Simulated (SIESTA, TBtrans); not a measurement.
**9 atomic layers of GaAs(001), As-terminated, between Au(100) leads (relaxed at zero bias, lead layers held): electron transport**

A study of how the conductance of 9 atomic layers of GaAs(001), As-terminated, between Au(100) leads (relaxed at zero bias, lead layers held) changes with the level of theory. The current runs along the third cell vector; the first and last atoms are layers of the leads.

Main program and level: SIESTA 5.4.2 and TBtrans 5.4.2; PBE, numerical atomic orbitals (DZP), PseudoDojo norm-conserving files converted to PSML; other levels are named step by step, in the first sound run; inputs show where later runs differ.

## 1. The structure

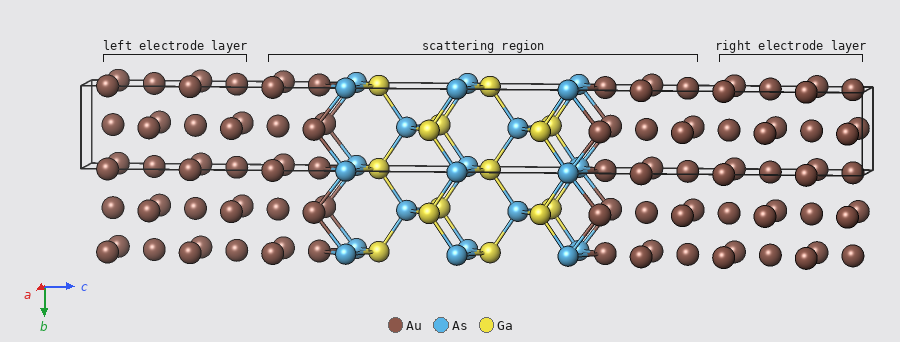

The starting structure, seen from the side, with the c axis across the page (gold brown, arsenic blue, gallium yellow). 1×2×1 cells are drawn. Some periodic images of atoms are drawn too.

The cell holds 35 atoms: 26 Au, 5 As and 4 Ga. Cell: a = 4.170 Å, b = 4.170 Å, c = 39.461 Å, α = 90.0°, β = 90.0°, γ = 90.0°. Regions: left electrode layer, 8 atoms (8 Au); scattering region, 19 atoms (10 Au, 5 As and 4 Ga); right electrode layer, 8 atoms (8 Au). The structure's axis is c.

## 2. Relaxing the channel

The cell was put together by a script, and a conductance hangs on how the channel binds, so the channel relaxes first, in a cell of fixed length. The input lists the atoms that are held; the electrode layers are among them, since they must match the electrode run.

Input file RELAX.fdf:

```
SystemLabel RELAX
NumberOfAtoms 35
NumberOfSpecies 3
%block ChemicalSpeciesLabel
  1 79 Au
  2 33 As
  3 31 Ga
%endblock ChemicalSpeciesLabel
LatticeConstant 1.0 Ang
%block LatticeVectors
  4.170000 0.000000 0.000000
  0.000000 4.170000 0.000000
  0.000000 0.000000 39.460954
%endblock LatticeVectors
AtomicCoordinatesFormat Ang
%block AtomicCoordinatesAndAtomicSpecies
  0.000000 0.000000 1.042500 1
  2.085000 2.085000 1.042500 1
  2.085000 0.000000 3.127500 1
  0.000000 2.085000 3.127500 1
  0.000000 0.000000 5.212500 1
  2.085000 2.085000 5.212500 1
  2.085000 0.000000 7.297500 1
  0.000000 2.085000 7.297500 1
  0.000000 0.000000 9.382500 1
  2.085000 2.085000 9.382500 1
  2.085000 0.000000 11.467500 1
  0.000000 2.085000 11.467500 1
  0.000000 0.000000 13.070521 2
  2.085000 0.000000 14.474885 3
  2.085000 2.085000 15.879249 2
  0.000000 2.085000 17.283613 3
  0.000000 0.000000 18.687977 2
  2.085000 0.000000 20.092341 3
  2.085000 2.085000 21.496705 2
  0.000000 2.085000 22.901069 3
  0.000000 0.000000 24.305434 2
  2.085000 0.000000 25.908454 1
  0.000000 2.085000 25.908454 1
  0.000000 0.000000 27.993454 1
  2.085000 2.085000 27.993454 1
  2.085000 0.000000 30.078454 1
  0.000000 2.085000 30.078454 1
  0.000000 0.000000 32.163454 1
  2.085000 2.085000 32.163454 1
  2.085000 0.000000 34.248454 1
  0.000000 2.085000 34.248454 1
  0.000000 0.000000 36.333454 1
  2.085000 2.085000 36.333454 1
  2.085000 0.000000 38.418454 1
  0.000000 2.085000 38.418454 1
%endblock AtomicCoordinatesAndAtomicSpecies
XC.Functional GGA
XC.Authors PBE
PAO.BasisSize DZP
PAO.EnergyShift 0.01 Ry
PAO.SplitNorm 0.15
Mesh.Cutoff 200 Ry
ElectronicTemperature 1200 K
Spin non-polarized
MaxSCFIterations 100
SCF.MustConverge false
SCF.DM.Tolerance 0.001
SCF.H.Tolerance 0.01 eV
SCF.Mixer.Method Pulay
SCF.Mixer.Weight 0.1
SCF.Mixer.History 8
WriteMullikenPop 1
%block kgrid.MonkhorstPack
  3 0 0 0.0
  0 3 0 0.0
  0 0 1 0.0
%endblock kgrid.MonkhorstPack
MD.TypeOfRun Broyden
MD.Steps 14
MD.MaxForceTol 0.1 eV/Ang
MD.MaxDispl 0.15 Ang
Geometry.Must.Converge false
WriteForces true
WriteMDXmol true
%block Geometry.Constraints
  atom [1 -- 8]
  atom [28 -- 35]
%endblock Geometry.Constraints
```

The run is started by

```console
$ OMP_NUM_THREADS=1 mpirun -n 4 siesta RELAX.fdf > relax.out
```

What it wrote:

```text
[set-up: chosen lines alone; mixer, timer, moment and ruler lines and repeats of a warning are left out throughout]
                           *  WELCOME TO SIESTA  *
reinit: Reading from file RELAX.fdf
reinit: System Label: RELAX
Semicore shell(s) with  8 electrons included in the valence for Au
Semicore shell(s) with 10 electrons included in the valence for As
Semicore shell(s) with 10 electrons included in the valence for Ga
%block PAO.Basis                 # Define Basis set
# WARNING: This information might be incomplete!
Au                    5                    # Species label, number of l-shells
 n=5   0   1                         # n, l, Nzeta
   2.437
   1.000
 n=6   0   2                         # n, l, Nzeta
   6.130      4.444
   1.000      1.000
 n=5   1   1                         # n, l, Nzeta
   2.867
   1.000
 n=6   1   1                         # n, l, Nzeta
   6.130
   1.000
 n=5   2   2                         # n, l, Nzeta
   4.668      3.122
   1.000      1.000
As                    4                    # Species label, number of l-shells
 n=4   0   2                         # n, l, Nzeta
   4.878      3.442
   1.000      1.000
 n=4   1   2                         # n, l, Nzeta
   6.330      4.543
   1.000      1.000
 n=3   2   1                         # n, l, Nzeta
   2.547
   1.000
 n=4   2   1                         # n, l, Nzeta
   6.330
   1.000
Ga                    4                    # Species label, number of l-shells
 n=4   0   2                         # n, l, Nzeta
   5.761      4.135
   1.000      1.000
 n=4   1   2                         # n, l, Nzeta
   7.969      5.866
   1.000      1.000
 n=3   2   1                         # n, l, Nzeta
   3.094
   1.000
 n=4   2   1                         # n, l, Nzeta
   7.969
   1.000
%endblock PAO.Basis
siesta: System type = bulk
initatomlists: Number of atoms, orbitals, and projectors:     35   656   812
redata: Spin configuration                          = none
redata: Mesh Cutoff                                 =   200.0000 Ry
redata: Max. number of SCF Iter                     =      100
Total number of electrons:   621.000000
siesta: k-grid: Number of k-points = 5
  [ 1 -- 8 ]
  [ 28 -- 35 ]
                        Begin Broyden opt. move =      0
Attempting to read DM from file... Failed...
InitMesh: MESH = 36 x 36 x 360 = 466560
InitMesh: Mesh cutoff (required, used) =   200.000   205.985 Ry
[...]
iscf     Eharris(eV)        E_KS(eV)     FreeEng(eV)     dDmax    Ef(eV) dHmax(eV)
   scf:    1  -120879.481142  -125328.396755  -125329.316973  1.698748 -0.105463322.376053
   scf:    2   745570.825001   149370.273314   149369.995907 27.682857  1.100665**********
   scf:    3  -104930.815808  -125343.756724  -125344.593276 28.093100 -0.531377272.441212
   scf:    4  -127142.176697  -127462.506962  -127463.015701  4.472779 -1.136433 30.949833
   scf:    5  -127547.415227  -127523.995059  -127524.595413  0.459607 -1.272426 18.017689
   scf:    6  -127545.031543  -127546.565258  -127547.063339  0.511562 -1.588147 18.366275
   scf:    7  -127535.607204  -127548.422881  -127548.924742  0.245153 -1.749610 22.438815
   scf:    8  -127560.860286  -127560.521398  -127561.023649  0.175484 -1.849315  4.636587
   scf:    9  -127561.078000  -127561.410539  -127561.899164  0.132716 -2.040826  6.429252
   scf:   10  -127562.307359  -127561.946535  -127562.435310  0.034138 -2.040438  4.048299
   scf:   11  -127561.614315  -127562.162643  -127562.652639  0.046239 -2.084678  2.366517
   scf:   12  -127562.295815  -127562.297840  -127562.787409  0.032385 -2.093747  0.406160
[... 80 or more further cycles, with the geometry moves between them ...]
   scf:    1  -127540.139857  -127555.241509  -127555.730256  0.128203 -2.110192 18.904882
   scf:    2   287798.192930    10570.062018    10569.666942 25.299553 -0.000440**********
   scf:    3  -127550.123741  -127488.903951  -127489.297548 25.159368 -2.182316 58.884536
   scf:    4  -127564.391472  -127561.141699  -127561.617362  0.229117 -2.126298  7.324053
   scf:    5  -127562.803530  -127562.546177  -127563.027280  0.055520 -2.135294  3.055591
   scf:    6  -127562.713924  -127562.700683  -127563.183006  0.015615 -2.137883  0.986290
   scf:    7  -127562.727123  -127562.719704  -127563.202015  0.005559 -2.137544  0.369524
   scf:    8  -127562.725785  -127562.724032  -127563.205873  0.003680 -2.138543  0.162048
   scf:    9  -127562.724354  -127562.724256  -127563.206210  0.001348 -2.138629  0.104880
   scf:   10  -127562.724468  -127562.724542  -127563.206488  0.001217 -2.138720  0.036977
   scf:   11  -127562.724610  -127562.724609  -127563.206525  0.000384 -2.138705  0.023500
   scf:   12  -127562.724591  -127562.724606  -127563.206542  0.000222 -2.138678  0.006585
SCF Convergence by DM+H criterion
max |DM_out - DM_in|         :     0.0002217967
max |H_out - H_in|      (eV) :     0.0065846026
SCF cycle converged after 12 iterations
[...]
siesta: E_KS(eV) =          -127562.7246
[...]
Max    0.068054    constrained
[...]
outcoor: Relaxed atomic coordinates (Ang):
[...]
siesta: Final energy (eV):
siesta:  Band Struct. =  -19482.279230
siesta:       Kinetic =   47269.909585
siesta:       Hartree =  110837.624010
siesta:         Edftu =       0.000000
siesta:       Eso     =       0.000000
siesta:    Ext. field =       0.000000
siesta:         Exch. =  -22576.225491
siesta:         Corr. =   -1357.269308
siesta:     Bulk bias =       0.000000
siesta:   Exch.-corr. =  -23933.494799
siesta:  Ion-electron = -271555.090804
siesta:       Ion-ion =    9818.327401
siesta:       Ekinion =       0.000000
siesta: D3 dispersion =       0.000000
siesta:         Total = -127562.724606
siesta:         Fermi =      -2.138678
[...]
WARNING: BASIS_ENTHALPY and BASIS_HARRIS_ENTHALPY files are deprecated. They will be removed in future releases.
[...]
Job completed
Job completed
```

Wall time 5.7 min (4 MPI ranks of Arm Neoverse V1, shared host); peak memory 1.1 GiB.

Relaxation path:

```
step  energy less that of the first step (eV)
   1                                   0.0000
   2                                  -0.0860
   3                                  -0.2776
   4                                  -0.3823
   5                                  -0.3973
   6                                  -0.4063
```

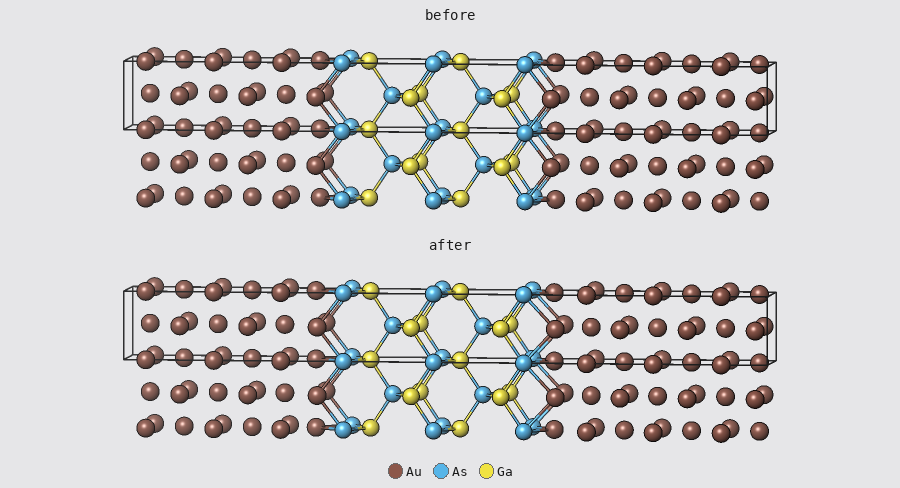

Before and after, at one scale.

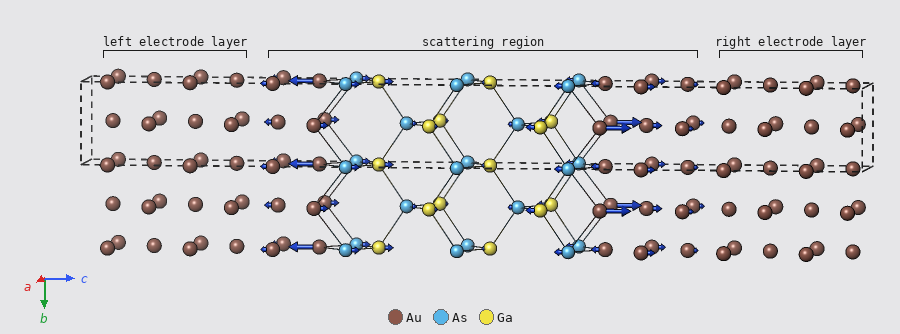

Displacements in the relaxation, exaggerated; the longest in the cell stands for 0.25 Å. 1×2×1 cells are drawn. Some periodic images of atoms are drawn too.

The atoms that moved most (Å):

```
atom     dx     dy      dz  length
Au23  0.000  0.000   0.250   0.250
Au11  0.000  0.000  -0.247   0.247
Au25  0.000  0.000   0.096   0.096
Ga20  0.000  0.000  -0.091   0.091
Ga14  0.000  0.000   0.090   0.090
As13  0.000  0.000   0.085   0.085
As21  0.000  0.000  -0.084   0.084
Au12  0.000  0.000   0.084   0.084
```

Final coordinates:

```xyz
35
Lattice="4.1700 0.0000 0.0000 0.0000 4.1700 0.0000 0.0000 0.0000 39.4610" Properties=species:S:1:pos:R:3 pbc="T T T"
Au    0.0000    0.0000    1.0425
Au    2.0850    2.0850    1.0425
Au    2.0850    0.0000    3.1275
Au    0.0000    2.0850    3.1275
Au    0.0000    0.0000    5.2125
Au    2.0850    2.0850    5.2125
Au    2.0850    0.0000    7.2975
Au    0.0000    2.0850    7.2975
Au    0.0000    0.0000    9.3194
Au    2.0850    2.0850    9.3037
Au    2.0850    0.0000   11.2208
Au    0.0000    2.0850   11.5517
As    0.0000    0.0000   13.1551
Ga    2.0850    0.0000   14.5654
As    2.0850    2.0850   15.9260
Ga    0.0000    2.0850   17.3136
As    0.0000    0.0000   18.6878
Ga    2.0850    0.0000   20.0619
As    2.0850    2.0850   21.4499
Ga    0.0000    2.0850   22.8102
As    0.0000    0.0000   24.2211
Au    2.0850    0.0000   25.8268
Au    0.0000    2.0850   26.1588
Au    0.0000    0.0000   28.0727
Au    2.0850    2.0850   28.0899
Au    2.0850    0.0000   30.1253
Au    0.0000    2.0850   30.1324
Au    0.0000    0.0000   32.1635
Au    2.0850    2.0850   32.1635
Au    2.0850    0.0000   34.2485
Au    0.0000    2.0850   34.2485
Au    0.0000    0.0000   36.3335
Au    2.0850    2.0850   36.3335
Au    2.0850    0.0000   38.4185
Au    0.0000    2.0850   38.4185
```

This step gave:

```yaml
free_energy: -127563.2065 eV
fermi_energy: -2.139 eV
orbitals: 656
largest_force_component_on_a_free_atom: 0.06805 eV/Å
geometry_steps: 7
```

The path lists 6 of the run's 7 geometries; the energy of the last one is missing from the table. From the first geometry to the last the energy changes by -0.418 eV.

## 3. One principal layer of the lead

This step: PBE, numerical atomic orbitals (DZP), PseudoDojo norm-conserving files converted to PSML; periodic bulk run (SIESTA 5.4.2).

System of this step: principal layer of the lead. The cell holds 8 atoms: 8 Au. Its edges and angles: a = 4.170 Å, b = 4.170 Å, c = 8.340 Å, α = 90.0°, β = 90.0°, γ = 90.0°. The structure's axis is c.

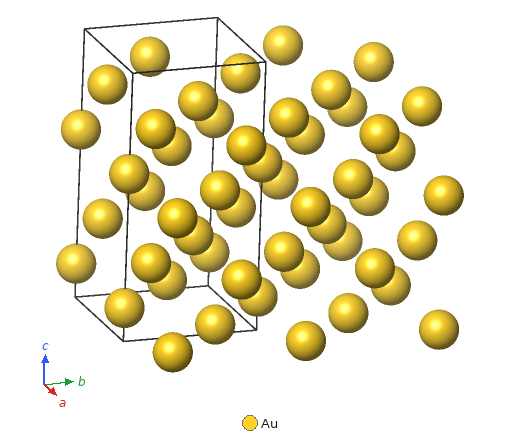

The cell of this step (gold yellow). 2×2×1 cells are drawn. Some periodic images of atoms are drawn too.

First the electrode alone: a periodic run of one principal layer, saved for the self-energies. Its Fermi level is the reference for all that follows.

Input file ELEC.fdf:

```
SystemLabel ELEC
NumberOfAtoms 8
NumberOfSpecies 3
%block ChemicalSpeciesLabel
  1 79 Au
  2 33 As
  3 31 Ga
%endblock ChemicalSpeciesLabel
LatticeConstant 1.0 Ang
%block LatticeVectors
  4.170000 0.000000 0.000000
  0.000000 4.170000 0.000000
  0.000000 0.000000 8.340000
%endblock LatticeVectors
AtomicCoordinatesFormat Ang
%block AtomicCoordinatesAndAtomicSpecies
  0.000000 0.000000 1.042500 1
  2.085000 2.085000 1.042500 1
  2.085000 0.000000 3.127500 1
  0.000000 2.085000 3.127500 1
  0.000000 0.000000 5.212500 1
  2.085000 2.085000 5.212500 1
  2.085000 0.000000 7.297500 1
  0.000000 2.085000 7.297500 1
%endblock AtomicCoordinatesAndAtomicSpecies
XC.Functional GGA
XC.Authors PBE
PAO.BasisSize DZP
PAO.EnergyShift 0.01 Ry
PAO.SplitNorm 0.15
Mesh.Cutoff 300 Ry
ElectronicTemperature 300 K
Spin non-polarized
MaxSCFIterations 200
SCF.MustConverge true
SCF.DM.Tolerance 0.0001
SCF.H.Tolerance 0.001 eV
SCF.Mixer.Method Pulay
SCF.Mixer.Weight 0.05
SCF.Mixer.History 10
WriteMullikenPop 1
%block kgrid.MonkhorstPack
  6 0 0 0.0
  0 6 0 0.0
  0 0 12 0.0
%endblock kgrid.MonkhorstPack
Diag.ParallelOverK true
TS.HS.Save true
TS.DE.Save true
```

The run is started by

```console
$ OMP_NUM_THREADS=1 mpirun -n 4 siesta ELEC.fdf > periodic.lead.out
```

What it wrote:

```text
[set-up: chosen lines alone; mixer, timer, moment and ruler lines and repeats of a warning are left out throughout]
                           *  WELCOME TO SIESTA  *
reinit: Reading from file ELEC.fdf
reinit: System Label: ELEC
Semicore shell(s) with  8 electrons included in the valence for Au
Semicore shell(s) with 10 electrons included in the valence for As
Semicore shell(s) with 10 electrons included in the valence for Ga
%block PAO.Basis                 # Define Basis set
# WARNING: This information might be incomplete!
Au                    5                    # Species label, number of l-shells
 n=5   0   1                         # n, l, Nzeta
   2.437
   1.000
 n=6   0   2                         # n, l, Nzeta
   6.130      4.444
   1.000      1.000
 n=5   1   1                         # n, l, Nzeta
   2.867
   1.000
 n=6   1   1                         # n, l, Nzeta
   6.130
   1.000
 n=5   2   2                         # n, l, Nzeta
   4.668      3.122
   1.000      1.000
As                    4                    # Species label, number of l-shells
 n=4   0   2                         # n, l, Nzeta
   4.878      3.442
   1.000      1.000
 n=4   1   2                         # n, l, Nzeta
   6.330      4.543
   1.000      1.000
 n=3   2   1                         # n, l, Nzeta
   2.547
   1.000
 n=4   2   1                         # n, l, Nzeta
   6.330
   1.000
Ga                    4                    # Species label, number of l-shells
 n=4   0   2                         # n, l, Nzeta
   5.761      4.135
   1.000      1.000
 n=4   1   2                         # n, l, Nzeta
   7.969      5.866
   1.000      1.000
 n=3   2   1                         # n, l, Nzeta
   3.094
   1.000
 n=4   2   1                         # n, l, Nzeta
   7.969
   1.000
%endblock PAO.Basis
siesta: System type = bulk
initatomlists: Number of atoms, orbitals, and projectors:      8   152   200
redata: Spin configuration                          = none
redata: Mesh Cutoff                                 =   300.0000 Ry
redata: Max. number of SCF Iter                     =      200
Total number of electrons:   152.000000
siesta: k-grid: Number of k-points = 240
Attempting to read DM from file... Failed...
InitMesh: MESH = 48 x 48 x 90 = 207360
InitMesh: Mesh cutoff (required, used) =   300.000   321.851 Ry
[...]
iscf     Eharris(eV)        E_KS(eV)     FreeEng(eV)     dDmax    Ef(eV) dHmax(eV)
   scf:    1   -32185.910798   -32225.055074   -32225.065596  1.796731  0.693016 11.990292
   scf:    2   -32236.641173   -32230.953244   -32230.963551  0.103014  0.419524 10.613905
   scf:    3   -32260.927681   -32251.847213   -32251.854933  0.662901 -1.443272  0.136670
   scf:    4   -32251.781225   -32251.820534   -32251.828362  0.018868 -1.514937  0.263518
   scf:    5   -32251.868657   -32251.850413   -32251.858054  0.016492 -1.559256  0.049754
   scf:    6   -32251.846700   -32251.849534   -32251.857133  0.007368 -1.545263  0.079564
   scf:    7   -32251.851424   -32251.850924   -32251.858540  0.005021 -1.556453  0.006072
   scf:    8   -32251.850931   -32251.850928   -32251.858544  0.000086 -1.556121  0.004432
   scf:    9   -32251.850934   -32251.850932   -32251.858548  0.000234 -1.555548  0.000206
mix: Pulay -- inversion failed, > SVD [rank/size] 4 / 8
   scf:   10   -32251.850932   -32251.850932   -32251.858548  0.000015 -1.555529  0.000039
SCF Convergence by DM+H criterion
max |DM_out - DM_in|         :     0.0000152629
max |H_out - H_in|      (eV) :     0.0000392254
SCF cycle converged after 10 iterations
[...]
siesta: E_KS(eV) =           -32251.8509
[...]
Max    0.027534    constrained
[...]
siesta: Final energy (eV):
siesta:  Band Struct. =   -5007.517998
siesta:       Kinetic =    9241.663714
siesta:       Hartree =    5919.499755
siesta:         Edftu =       0.000000
siesta:       Eso     =       0.000000
siesta:    Ext. field =       0.000000
siesta:         Exch. =   -5336.336540
siesta:         Corr. =    -329.981033
siesta:     Bulk bias =       0.000000
siesta:   Exch.-corr. =   -5666.317573
siesta:  Ion-electron =  -22022.383013
siesta:       Ion-ion =  -19724.313815
siesta:       Ekinion =       0.000000
siesta: D3 dispersion =       0.000000
siesta:         Total =  -32251.850932
siesta:         Fermi =      -1.555529
[...]
WARNING: BASIS_ENTHALPY and BASIS_HARRIS_ENTHALPY files are deprecated. They will be removed in future releases.
[...]
Mulliken Atomic Populations:
Atom #   charge [q] valence [e]  Species
     1    -0.000000   19.000000  Au
     2    -0.000000   19.000000  Au
     3    -0.000000   19.000000  Au
     4    -0.000000   19.000000  Au
     5     0.000000   19.000000  Au
     6     0.000000   19.000000  Au
     7     0.000000   19.000000  Au
     8     0.000000   19.000000  Au
--------------------
 Total     0.000000
[...]
Job completed
Job completed
```

The job ended after 18 s (4 MPI ranks; peak memory 0.8 GiB).

Numbers from this step:

* free energy: -32251.8585 eV
* Fermi energy: -1.556 eV
* orbitals: 152
* largest coupling past the next principal layer: 0 eV

SIESTA lists orbital radii in bohr. The longest on the lead's atoms, 6.13 bohr, is 3.24 Å, so two such orbitals overlap up to 6.49 Å; the nearest atoms of layers two apart are 10.63 Å apart. The projectors of the pseudopotentials let the Hamiltonian reach a little farther than the overlap.

The open system couples each principal layer to its neighbours alone. The stored Hamiltonian has no element past the next layer.

[end of part 1 of 3]

[Logs are printed without paths, hosts, clocks, repeated set-up lines and the standing remarks that a program may print on its own settings, such as how far it seeks lower states.]

[Hosts, paths, dates, database ids (printed as entryN), source tags and the programs' standing remarks are cut or masked in the printed files.]

[The hand estimate by Mott's formula is printed only where it lies within 25 % of the full integral.]
